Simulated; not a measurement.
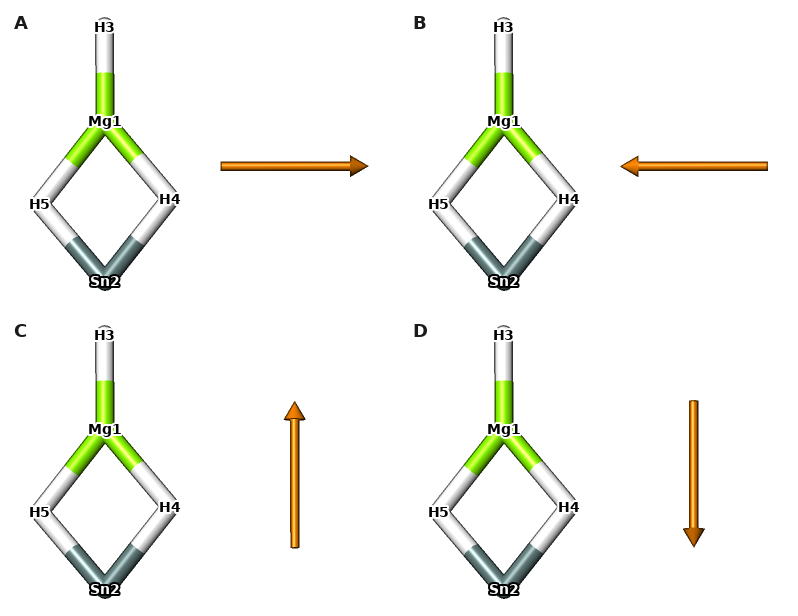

The same molecule four times, each with an arrow. Charge 0, doublet. Computed geometry: PBE0-D4/def2-TZVP optimisation. No frequency run is at hand to confirm it as a minimum. Level of theory: UKS PBE0-D4/def2-TZVP, core potentials on Sn.

**Which arrow points along the dipole moment, from the negative to the positive end?**

D. The dipole moment is 1.04 D; it points from the side of H3 to the side of Sn2 (the outermost atoms at the two ends).

Cost: the PBE0-D4/def2-TZVP relaxation behind this (5 atoms in its input) took 33 s (wall time) on 2 threads of Arm Neoverse V1. The host was shared, and the program was a development build.
